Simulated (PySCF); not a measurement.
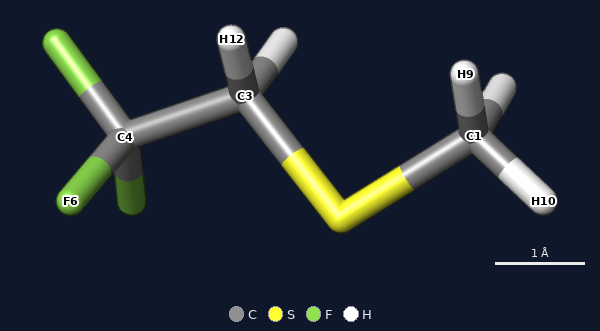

The input geometry (stick view, seen at a tilt; atoms are numbered from 1 in the order of the input).

## C3H5F3S: NMR shielding calculation

The run: NMR shielding calculation of C3H5F3S, SMILES CSCC(F)(F)F. Method and program: GIAO PBE0/pcSseg-1 NMR shielding, non-relativistic, IEF-PCM dichloromethane (PySCF 2.14.0).

The geometry comes from this level: PBE0-D3(BJ)/def2-SVP. Figures and captions count atoms from 1; the log counts them from 0 in places.

The program's output
```
coarse grid: 11240 points
cycle   1  E = -814.2667981666  dE =  9.252e-01  |g| = 8.507e-01  |ddm| = 3.034e+00
cycle   2  E = -814.1600819938  dE =  1.067e-01  |g| = 1.226e+00  |ddm| = 9.733e-01
cycle   3  E = -814.3887003968  dE = -2.286e-01  |g| = 5.116e-02  |ddm| = 5.693e-01
cycle   4  E = -814.3890829442  dE = -3.825e-04  |g| = 2.950e-02  |ddm| = 6.169e-02
cycle   5  E = -814.3892704884  dE = -1.875e-04  |g| = 5.903e-03  |ddm| = 2.530e-02
cycle   6  E = -814.3892788316  dE = -8.343e-06  |g| = 1.352e-03  |ddm| = 6.673e-03
final grid: 107048 points
cycle   7  E = -814.4512093993  dE = -3.472e-05  |g| = 8.627e-03  |ddm| = 2.290e-02
cycle   8  E = -814.4511998277  dE =  9.572e-06  |g| = 1.110e-02  |ddm| = 1.440e-02
cycle   9  E = -814.4512261554  dE = -2.633e-05  |g| = 7.208e-04  |ddm| = 7.874e-03
cycle  10  E = -814.4512262277  dE = -7.230e-08  |g| = 2.085e-04  |ddm| = 5.747e-04
cycle  11  E = -814.4512262341  dE = -6.432e-09  |g| = 6.070e-05  |ddm| = 1.603e-04
cycle  12  E = -814.4512262350  dE = -8.549e-10  |g| = 1.042e-05  |ddm| = 5.089e-05
```

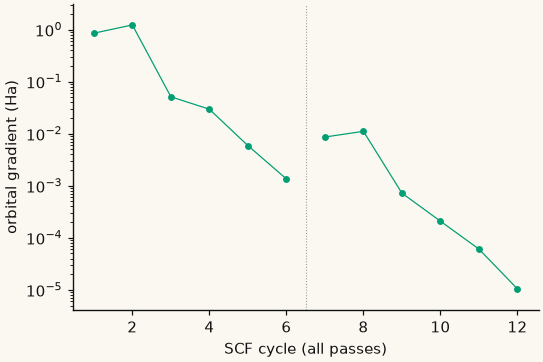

Convergence of the self-consistent field: orbital gradient against the SCF cycle. The dotted line marks the change from a coarse to the final integration grid. The first 6 cycles use a coarse grid, the final grid takes over at cycle 7, and the field converges after 12 cycles in all.

```
converged SCF energy = -814.4512262350

GIAO shielding tensors (ppm)
atom      isotropic    diamagn.    paramagn.     s11        s22        s33       span
  0 C      165.074     249.523     -84.449    150.873    157.892    186.457     35.584
  1 S      588.592    1056.743    -468.151    454.737    509.591    801.449    346.712
  2 C      142.430     253.386    -110.956    115.487    144.156    167.646     52.159
  3 C       54.174     244.078    -189.905     51.183     52.727     58.611      7.427
  4 F      254.567     471.371    -216.804    168.274    251.946    343.481    175.207
  5 F      260.504     473.211    -212.707    176.020    266.801    338.690    162.670
  6 F      261.131     473.086    -211.955    176.971    267.756    338.666    161.695
  7 H       29.086      29.160      -0.074     23.685     26.971     36.602     12.916
  8 H       29.038      29.128      -0.090     23.674     26.749     36.690     13.016
  9 H       29.137      27.734       1.403     24.052     25.722     37.637     13.585
 10 H       28.372      30.980      -2.608     23.562     28.405     33.147      9.585
 11 H       28.071      30.705      -2.634     23.247     27.894     33.072      9.825
```

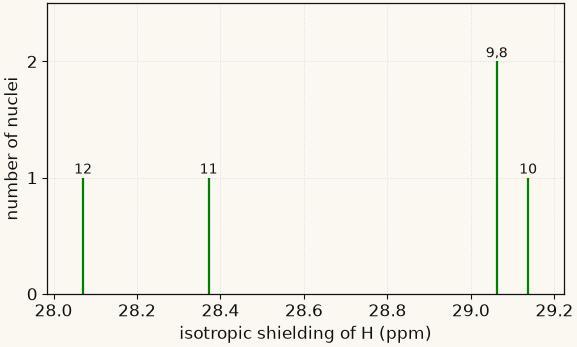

Isotropic shieldings of the hydrogen nuclei in this fixed geometry, labelled by atom number; shielding grows to the right, so chemical shift grows to the left. The least shielded is H12 (28.1 ppm), the most shielded H10 (29.1 ppm).

This output came from the following input.

Input
```
{"job": {"xc": "PBE0", "basis": "pcSseg-1", "solvent": "dichloromethane", "kind": "nmr", "pop": false}, "charge": 0, "multiplicity": 1}
C     -2.147209     0.190884     0.286865
S     -0.713573     0.968181    -0.478923
C      0.533185    -0.234818     0.046172
C      1.878158     0.039846    -0.581774
F      2.770841    -0.859031    -0.152760
F      2.337213     1.250275    -0.260968
F      1.836253    -0.038147    -1.911344
H     -2.325289    -0.817094    -0.117690
H     -2.046291     0.140167     1.381574
H     -3.011943     0.823657     0.044504
H      0.234219    -1.252800    -0.247439
H      0.670288    -0.210640     1.138499
```

The first line tells a small driver script what to run in PySCF; the rest is the geometry in Å.

Launched with:
```bash
OMP_NUM_THREADS=1 python <driver script> task.json out
```

Results in brief

| quantity | value |
| --- | --- |
| outcome | converged |
| total energy | −814.451226 hartree |
| HOMO | −6.75 eV |
| LUMO | 0.80 eV |
| dipole moment | 4.06 D |
| isotropic shielding, C | 54.2 to 165.1 ppm |
| isotropic shielding, S | 588.6 ppm |
| isotropic shielding, F | 254.6 to 261.1 ppm |
| isotropic shielding, H | 28.1 to 29.1 ppm |
| hardware | 1 CPU thread, shared host |
| wall time | 11 s |
| peak memory | 0.75 GiB |

Hardware used: one thread of Arm Neoverse V2. The machine was shared with other jobs.
